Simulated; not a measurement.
Single-point calculation of C$_{3}$H$_{4}$Si$_{2}$

The run: single-point calculation of C$_{3}$H$_{4}$Si$_{2}$. Method and program: PBE/pcseg-1, RKS.

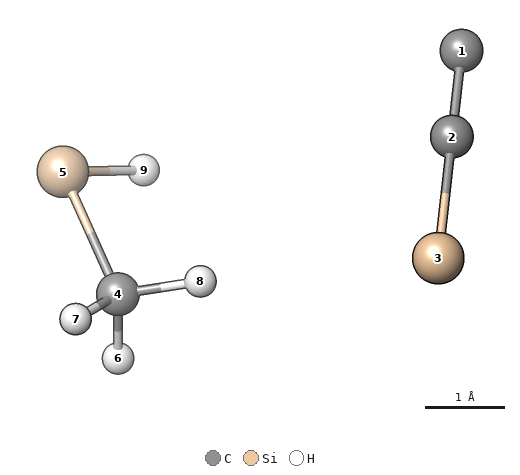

Fig. 1: The input geometry (ball-and-stick view, seen at a tilt; atoms are numbered from 1 in the order of the input). Bond lengths as drawn: C–C 1.26 Å, C–H 1.09 to 1.10 Å, C–Si 1.78 to 1.89 Å and H–Si 1.53 Å.

The input
```yaml
crystal:
  periodic: [false, false, false]
  atoms:
    - symbol: C
      position_ang: [-1.111830, 0.737510, -0.522770]
    - symbol: C
      position_ang: [-0.135170, 0.089220, -0.063600]
    - symbol: Si
      position_ang: [1.247000, -0.826740, 0.586370]
    - symbol: C
      position_ang: [-1.297500, -4.742170, -0.663060]
    - symbol: Si
      position_ang: [-3.144210, -4.503850, -1.000680]
    - symbol: H
      position_ang: [-0.849490, -5.343630, -1.464420]
    - symbol: H
      position_ang: [-1.082910, -5.212480, 0.297290]
    - symbol: H
      position_ang: [-0.788420, -3.770530, -0.706520]
    - symbol: H
      position_ang: [-2.925320, -3.859900, -2.372170]
basis:
  gaussian: {orbitals: pcseg-1.json}
magnetization: {spin_polarized: false, initial_magnetization: 0}
hamiltonian: {xc: {name: PBE}}
```

Run as:
```bash
dft run run.yaml --threads 1 --pin off --max-ram 2610MiB --events-out events.jsonl --progress --plain --runs-dir runs
```

Output
```
Functional definition: PBE
  name "PBE"
  parameter kappa = 0.804
  parameter beta = 0.06672455060314922
  exchange = pbe_x(kappa = kappa, mu = beta*pi^2/3)
  correlation = pbe_c(beta = beta)
1108 factors; their error is unknown
mean field evaluation 1: about -18891.3289 eV, gradient 8.0e1 eV
mean field evaluation 2: about -18712.4477 eV, gradient 1.7e2 eV
mean field evaluation 4: about -18879.8060 eV, gradient 7.5e1 eV
mean field evaluation 8: about -18910.6551 eV, gradient 1.6e-1 eV
mean field evaluation 16: about -18896.3439 eV, gradient 4.0e1 eV
mean field -18910.65514322 eV, -694.9537584111 hartree, gradient 4.6e-5 eV, S^2 0.000000; 3 other end points of the search recorded, 0 dependent functions left out
reference -18910.65518991 eV, -694.9537601269 hartree; 25, 25 occupied and 73, 73 virtual orbitals, 1108 factors
Total energy: -18910.65518991 eV, -694.9537601269 hartree
```

Summary

| quantity | value |
| --- | --- |
| outcome | converged |
| total energy | −694.953760 hartree |
| basis functions | 98 |
| SCF solution under orbital rotations | stable |
| hardware | 1 thread of Intel Xeon @ 2.50GHz (Skylake/Cascade Lake), 189 GiB of memory available, shared host |
| wall time | 8.4 s |
| peak memory | 0.13 GiB |
